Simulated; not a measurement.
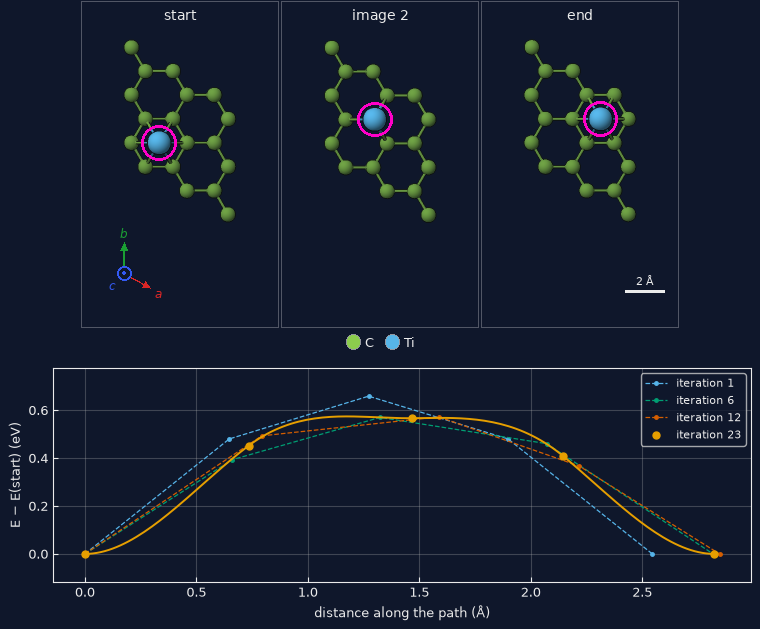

A search for the minimum-energy path of Ti on graphene monolayer (19 atoms in the cell) by the nudged elastic band. Images are numbered from 0 (start) to 4 (end). The plot follows the band through its iterations. A ball-and-stick model of the simulation cell, with the vacuum cut short (origin moved), seen along the c axis. The moving atom is ringed, with any periodic copies. Bonds to atoms that aren't drawn are left out.

These are results of DFT PBE, scalar-relativistic, plane waves, PAW, not measurements. Set-up: plane-wave cutoff 420 eV; k-point mesh 2 × 2 × 1; Fermi-Dirac smearing 0.05 eV; spin collinear; 3 movable images; climbing image; force threshold 0.03 eV/Å; iteration limit 80; starting path by image-dependent pair potential.

Judge this run.

The run is converged, with reservations. The band converged in 23 iterations. The climbing image converged on the top of the path. A check of its curvatures didn't confirm a first-order saddle. The first iteration put the highest image at 0.66 eV. The two ends have the same energy, and the highest point, image 2, lies 0.57 eV above the start.

Limits of the set-up: the k-point mesh may be coarse for a cell with partly filled bands; the periodic images lie only 7.4 Å apart, so the values are limited by the cell's size.

Cost: 11 min on 2 threads of Intel(R) Xeon(R) Platinum 8488C (Sapphire Rapids), with other jobs on the host, peak memory 1.8 GiB.
